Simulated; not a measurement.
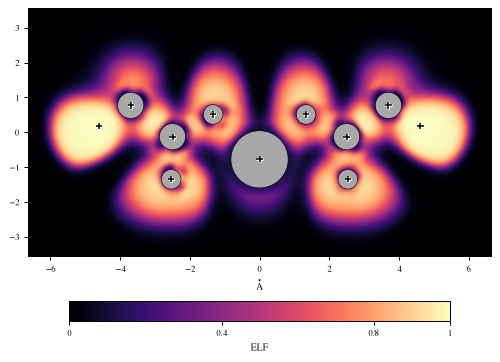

The ELF on a plane through atoms (crosses mark nuclei in the plane; grey discs cover the cores).

Theory: RKS PBE0-D4/def2-TZVP.

Candidates:
A. C$_{4}$H$_{8}$GeO$_{4}$
B. C$_{4}$H$_{12}$AlN
C. C$_{4}$H$_{12}$OSi

Which system is this?

Answer. Candidate A: C$_{4}$H$_{8}$GeO$_{4}$ on the plane of atoms C3, C4 and H6, which holds Ge, O, C and H. C–O (1.22 Å): the ELF peaks at about 0.85 between the atoms (a multiple bond). C–C (1.50 Å): the ELF peaks at about 1 between the atoms (localised, covalent bonding).

Run times: 3 timed runs behind this (PBE0-D4/def2-TZVP single point) took 1.4 to 9.5 s of wall time each, on 2 threads of AMD EPYC 7R13, plus one NVIDIA H100 GPU for one of the runs. Shared hosts and GPUs; development build.
